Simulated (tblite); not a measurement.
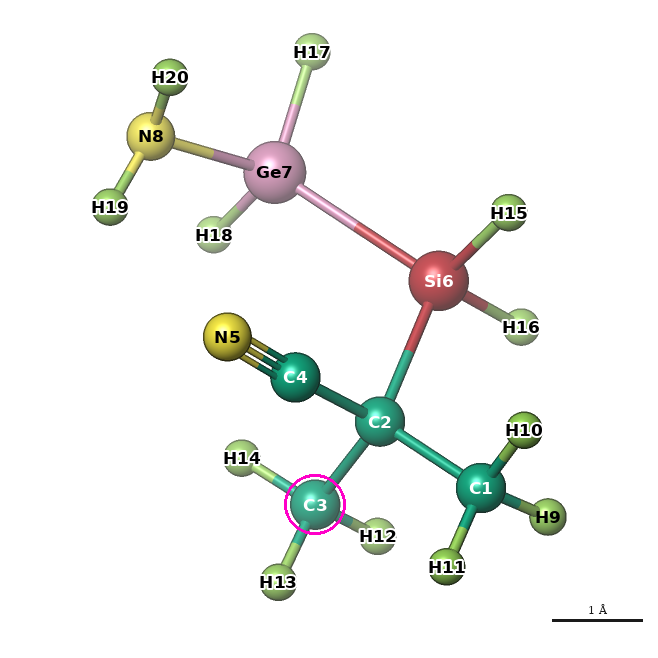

Orthographic view. Depth is shown by fading: the farther an atom, the more it takes the colour of the background. The geometry was computed by an optimisation with GFN2-xTB. A GFN2-xTB frequency run at this geometry shows a minimum.

Question: Name the neighbours of the circled atom.

Answer: The circled atom is C3; it is bonded to C2, H12, H13, H14.

Question: Which atom is farthest from the viewer?

Answer: H18, 2.5 Å behind the mean position.

Question: Which two atoms are farthest apart in space?

Answer: H11 and H17, 6.93 Å.

Question: Of C1 and H10, which is nearer the viewer?

Answer: H10; the bond to C1 points away from the viewer, so it looks shorter than its 1.09 Å.

The GFN2-xTB harmonic vibrations run behind this (20 atoms in its input) needed 1.6 s of wall time on one thread of Arm Neoverse N1, with a peak memory of 0.18 GiB. The host was shared, so the time is rough.
